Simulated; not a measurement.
# AlF2HO: molecular dynamics, part 2 of 2

The plan is to follow the molecule's vibrations and see whether its bonds hold. The start is relaxed first. Runs: 150 steps of 0.5 fs under a Langevin thermostat at 300 K; 150 steps of 0.5 fs at constant energy, with velocities drawn for 400 K.

RKS PBE-D4/6-31G. Earlier steps stand in the parts before.

## Step 6: Positions and forces

Positions (Å) and forces (eV/Å):

```xyz
5
time_fs=9.5 T=203 dE=0.0328
Al   -0.022   -0.012   -0.024   -0.750   -0.141    0.363
O    -0.223   -0.108    1.627    0.374    0.059   -0.207
H    -0.597   -0.242    2.490   -0.154   -0.032    0.392
F     1.461    0.075   -0.807    0.655    0.074   -0.256
F    -1.409   -0.058   -1.004   -0.126    0.039   -0.292
5
time_fs=19.0 T=180 dE=0.0494
Al   -0.007    0.002   -0.008   -0.151   -0.244    0.406
O    -0.236   -0.123    1.640    0.345    0.062   -0.061
H    -0.457   -0.300    2.552    0.013    0.033    0.049
F     1.486    0.102   -0.823    0.031    0.076    0.089
F    -1.409   -0.107   -0.950   -0.238    0.073   -0.483
5
time_fs=28.0 T=62 dE=0.0694
Al    0.003    0.013    0.010   -0.037   -0.348   -0.038
O    -0.225   -0.132    1.667    0.304   -0.024    0.170
H    -0.326   -0.374    2.597    0.091    0.177   -0.484
F     1.499    0.129   -0.854   -0.546    0.053    0.484
F    -1.412   -0.139   -0.944    0.188    0.140   -0.132
5
time_fs=37.5 T=191 dE=0.0771
Al    0.017    0.029    0.023   -0.229   -0.376   -0.725
O    -0.184   -0.145    1.655    0.176   -0.309    1.960
H    -0.194   -0.372    2.614    0.042    0.404   -1.433
F     1.479    0.151   -0.857   -0.021    0.125    0.263
F    -1.366   -0.159   -0.964    0.032    0.156   -0.065
5
time_fs=47.0 T=274 dE=0.0820
Al    0.019    0.043    0.007   -0.150   -0.458    0.280
O    -0.126   -0.173    1.651    0.311   -0.009    1.624
H     0.046   -0.256    2.618   -0.219    0.161   -1.398
F     1.452    0.171   -0.867    0.698    0.231   -0.157
F    -1.318   -0.187   -0.990   -0.640    0.076   -0.348
5
time_fs=56.0 T=351 dE=0.0775
Al    0.011    0.045   -0.024   -0.196   -0.554    0.827
O    -0.072   -0.196    1.653    0.316    0.265    0.712
H     0.298   -0.124    2.563   -0.389   -0.054   -1.089
F     1.444    0.210   -0.881    0.831    0.281   -0.306
F    -1.310   -0.233   -1.038   -0.562    0.062   -0.145
5
time_fs=65.5 T=345 dE=0.0960
Al   -0.006    0.011   -0.042    0.806   -0.226   -1.103
O    -0.043   -0.224    1.630    0.840    0.345    1.550
H     0.623   -0.048    2.354   -0.932   -0.281   -0.829
F     1.459    0.251   -0.924   -0.231    0.126    0.345
F    -1.300   -0.293   -1.090   -0.482    0.035    0.037
5
time_fs=75.0 T=361 dE=0.0966
Al   -0.006   -0.037   -0.086    0.847   -0.100   -0.433
O    -0.028   -0.239    1.632    0.300    0.220   -0.068
H     0.760   -0.055    2.189   -0.289   -0.108    0.123
F     1.444    0.289   -0.970   -0.253    0.045    0.403
F    -1.295   -0.347   -1.131   -0.605   -0.056   -0.025
```

On run 1: Against a set 300 K the second half averages 325 K with a spread of 65 K. The bonding pattern survives the run.

## Step 7: Run 2

150 steps of 0.5 fs at constant energy, with velocities drawn for 400 K, from the relaxed start.

The input, input.yaml:

```yaml
crystal:
  periodic: [false, false, false]
  atoms:
    - { symbol: Al, position_ang: [-0.061076, -0.027743, -0.031996] }
    - { symbol: O, position_ang: [-0.171866, -0.120666, 1.648341] }
    - { symbol: H, position_ang: [-0.715608, -0.180346, 2.440234] }
    - { symbol: F, position_ang: [1.463569, 0.055108, -0.789561] }
    - { symbol: F, position_ang: [-1.424519, -0.007753, -1.059918] }
basis:
  gaussian: { orbitals: "6-31G" }
hamiltonian:
  xc: pbe
  dispersion: d4
md:
  timestep: 0.5
  n_steps: 150
  ensemble: nve
  temperature: 400.0
  initial_velocities: maxwell_boltzmann
  seed: 544663
```

Run with:

```
> dft run input.yaml --threads 1 --pin off --max-ram 2048MiB --backend cpu --events-out ev --progress --plain --runs-dir out
```

Log (excerpt; [...] marks lines left out):

```text
Warning: RAYON_NUM_THREADS=1 ignored (pool sized by the plan → 1); use --threads N
[...]
Functional definition: PBE
[...]
514 factors; their error is unknown
[...]
mean field -14084.99032256 eV, -517.6138472047 hartree, gradient 1.4e-5 eV, S^2 0.000000; 0 other end points of the search recorded, 0 dependent functions left out
[...]
reference -14084.99036854 eV, -517.6138488944 hartree; 20, 20 occupied and 22, 22 virtual orbitals, 514 factors
md step     0: t =     0.00 fs  T =   400.0 K  F+E_penalty+E_count = -14085.05784852 eV  E_kin = 0.155112 eV  conserved = -14084.90273652 eV  (24 SCF iters)
[...]
md step    19: t =     9.50 fs  T =   258.4 K  F+E_penalty+E_count = -14085.00250571 eV  E_kin = 0.100184 eV  conserved = -14084.90232188 eV  (22 SCF iters)
[...]
md step    38: t =    19.00 fs  T =   167.8 K  F+E_penalty+E_count = -14084.96698711 eV  E_kin = 0.065067 eV  conserved = -14084.90192055 eV  (22 SCF iters)
[...]
md step    57: t =    28.50 fs  T =   135.8 K  F+E_penalty+E_count = -14084.95489246 eV  E_kin = 0.052646 eV  conserved = -14084.90224660 eV  (22 SCF iters)
[...]
md step    74: t =    37.00 fs  T =   139.4 K  F+E_penalty+E_count = -14084.95634092 eV  E_kin = 0.054074 eV  conserved = -14084.90226682 eV  (22 SCF iters)
md step    75: t =    37.50 fs  T =   163.2 K  F+E_penalty+E_count = -14084.96582238 eV  E_kin = 0.063298 eV  conserved = -14084.90252413 eV  (23 SCF iters)
```

## Step 8: The output, continued: dynamics from the start

The log, continued (excerpt; [...] marks lines left out):

```text
md step    76: t =    38.00 fs  T =   178.1 K  F+E_penalty+E_count = -14084.97174837 eV  E_kin = 0.069058 eV  conserved = -14084.90269025 eV  (23 SCF iters)
[...]
md step    94: t =    47.00 fs  T =   276.0 K  F+E_penalty+E_count = -14085.00971189 eV  E_kin = 0.107041 eV  conserved = -14084.90267060 eV  (23 SCF iters)
[...]
md step   112: t =    56.00 fs  T =   294.8 K  F+E_penalty+E_count = -14085.01690893 eV  E_kin = 0.114314 eV  conserved = -14084.90259467 eV  (23 SCF iters)
[...]
md step   130: t =    65.00 fs  T =   223.9 K  F+E_penalty+E_count = -14084.98933604 eV  E_kin = 0.086806 eV  conserved = -14084.90252966 eV  (23 SCF iters)
[...]
md step   148: t =    74.00 fs  T =   300.3 K  F+E_penalty+E_count = -14085.01903010 eV  E_kin = 0.116448 eV  conserved = -14084.90258179 eV  (23 SCF iters)
[...]
md step   149: t =    74.50 fs  T =   283.8 K  F+E_penalty+E_count = -14085.01238623 eV  E_kin = 0.110048 eV  conserved = -14084.90233806 eV  (24 SCF iters)
[...]
md step   150: t =    75.00 fs  T =   265.6 K  F+E_penalty+E_count = -14085.00505895 eV  E_kin = 0.103006 eV  conserved = -14084.90205343 eV  (24 SCF iters)
Total energy: -14085.00510543 eV, -517.6143904652 hartree
Atom 0 at    -0.051316     0.003156    -0.027597 Å, force    -0.017380    -0.242939     0.511448 eV/Å
Atom 1 at    -0.287074    -0.151997     1.689489 Å, force    -0.558679     0.001201    -1.781036 eV/Å
Atom 2 at     0.292245     0.001247     2.423246 Å, force     0.769109     0.147553     1.125591 eV/Å
Atom 3 at     1.464014     0.031677    -0.823335 Å, force    -0.001931     0.057399     0.179280 eV/Å
Atom 4 at    -1.395280    -0.011455    -1.066143 Å, force    -0.191119     0.036786    -0.035283 eV/Å
Dipole moment:     0.264346     0.120173     0.503710 e Å
```

It took 2.4 min on 1 thread of Arm Neoverse V1, shared host; peak memory 0.091 GiB.

## Step 9: The trajectory

The trajectory, every 8 steps (energies from step 0):

```csv
time (fs),T (K),potential energy change (meV/atom),total energy change (meV/atom)
0.0,400,0.0,0.00
4.0,360,3.1,0.03
8.0,301,7.7,0.02
12.0,239,12.5,0.07
16.0,225,13.6,0.06
20.0,185,16.8,0.11
24.0,159,18.8,0.12
28.0,118,22.0,0.14
32.0,110,22.6,0.16
36.0,104,23.1,0.16
40.0,139,20.4,0.18
44.0,178,17.4,0.15
48.0,253,11.5,0.12
52.0,281,9.3,0.10
56.0,295,8.2,0.03
60.0,253,11.4,0.03
64.0,226,13.5,0.04
68.0,243,12.2,0.05
72.0,253,11.5,0.12
75.0,266,10.6,0.14
```

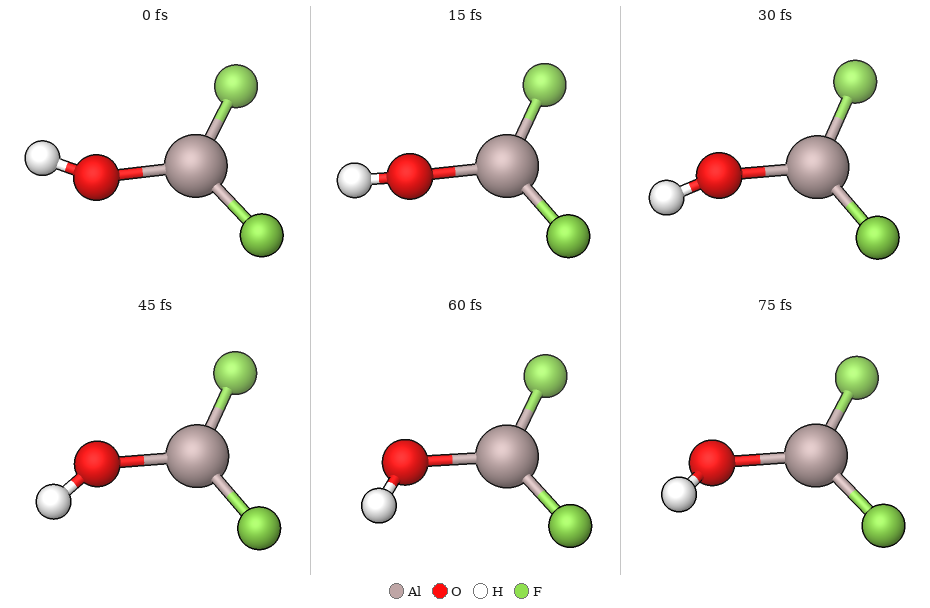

The system at six times, viewed from a chosen angle. Sticks join atoms within a bonding distance in each frame.

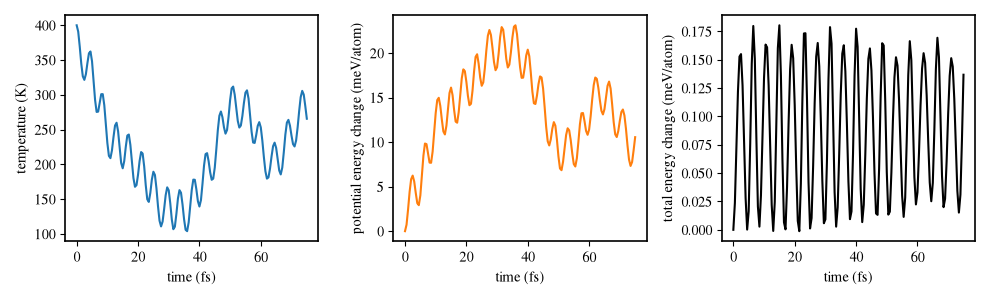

Traces against time; each panel has its own scale.

## Step 10: Positions and forces

Positions (Å) and forces (eV/Å):

```xyz
5
time_fs=9.5 T=258 dE=0.0553
Al   -0.078   -0.054   -0.057    0.883    0.130    0.628
O    -0.163   -0.093    1.607   -0.465   -0.321    1.361
H    -0.505   -0.283    2.505    0.344    0.234   -0.986
F     1.472    0.064   -0.746    0.054   -0.030   -0.272
F    -1.427    0.004   -1.037   -0.816   -0.013   -0.732
5
time_fs=19.0 T=168 dE=0.0909
Al   -0.072   -0.076   -0.065   -0.029    0.272   -0.072
O    -0.161   -0.073    1.587   -0.390   -0.629    2.264
H    -0.286   -0.350    2.527    0.168    0.479   -1.454
F     1.483    0.071   -0.715    0.251   -0.045   -0.512
F    -1.460    0.015   -1.042    0.000   -0.077   -0.227
5
time_fs=28.0 T=118 dE=0.1102
Al   -0.066   -0.089   -0.069   -0.622    0.391   -0.143
O    -0.170   -0.066    1.599   -0.111   -0.612    1.654
H    -0.089   -0.357    2.539   -0.124    0.454   -1.369
F     1.503    0.075   -0.705    0.034   -0.086   -0.468
F    -1.492    0.021   -1.056    0.822   -0.147    0.327
5
time_fs=37.5 T=163 dE=0.0920
Al   -0.075   -0.089   -0.073    0.159    0.435    0.349
O    -0.190   -0.070    1.623   -0.054   -0.335    0.247
H     0.104   -0.315    2.520   -0.172    0.192   -0.695
F     1.523    0.076   -0.715   -0.620   -0.157   -0.174
F    -1.493    0.022   -1.059    0.688   -0.134    0.272
5
time_fs=47.0 T=276 dE=0.0481
Al   -0.079   -0.076   -0.067    0.803    0.351    0.226
O    -0.221   -0.084    1.631   -0.302   -0.113   -0.348
H     0.295   -0.241    2.425    0.148   -0.013    0.245
F     1.517    0.070   -0.733   -0.701   -0.148   -0.014
F    -1.464    0.018   -1.050    0.053   -0.077   -0.109
5
time_fs=56.0 T=295 dE=0.0409
Al   -0.063   -0.053   -0.056    0.016    0.166   -0.144
O    -0.256   -0.105    1.637   -0.183   -0.062   -0.002
H     0.439   -0.143    2.303    0.234   -0.022    0.578
F     1.485    0.058   -0.753    0.148   -0.042   -0.181
F    -1.433    0.009   -1.046   -0.216   -0.040   -0.251
5
time_fs=65.5 T=207 dE=0.0751
Al   -0.046   -0.024   -0.047   -0.891   -0.078    0.393
O    -0.282   -0.131    1.664   -0.333    0.015   -0.809
H     0.444   -0.042    2.283    0.586    0.020    0.959
F     1.458    0.044   -0.781    0.872    0.046   -0.352
F    -1.409   -0.001   -1.052   -0.234   -0.003   -0.191
5
time_fs=75.0 T=266 dE=0.0528
Al   -0.051    0.003   -0.028   -0.017   -0.243    0.511
O    -0.287   -0.152    1.690   -0.559    0.001   -1.781
H     0.292    0.001    2.423    0.769    0.148    1.126
F     1.464    0.032   -0.823   -0.002    0.057    0.179
F    -1.395   -0.011   -1.066   -0.191    0.037   -0.035
```

On run 2: The temperature starts at 400 K and averages 236 K in the second half, where it ranges from 139 to 312 K. About half is expected from a start at a minimum: kinetic energy passes into potential energy until both shares match. The total energy strays from its start by at most 0.18 meV/atom, 1.0 % of the mean kinetic energy, so a step of 0.5 fs is short enough over this time. The bonding pattern survives the run.

## Step 11: What came out

This closing draws on all 2 parts.

| quantity | value |
| --- | --- |
| relaxation of the start | 8 moves, 0.169 eV lower |
| run 1: length | 150 steps of 0.5 fs |
| run 1: temperature, first and last step | 240 and 361 K |
| run 1: temperature, second half | mean 325 K, from 191 to 462 K |
| run 1: potential energy, second half | +16 meV/atom from this run's first step |
| run 1: bonds formed or broken | 0 |
| run 2: length | 150 steps of 0.5 fs |
| run 2: temperature, first and last step | 400 and 266 K |
| run 2: temperature, second half | mean 236 K, from 139 to 312 K |
| run 2: potential energy, second half | +13 meV/atom from this run's first step |
| run 2: largest change of the total energy | 0.18 meV/atom |
| run 2: bonds formed or broken | 0 |

Mean temperatures of the second halves: 325 K, 236 K. No bond formed or broke in any run. A run of 75 fs with 5 atoms shows the motion but fixes no equilibrium value. The nuclei move classically, without zero-point motion, which matters most for hydrogen. The basis is very small, so the numbers are rough.
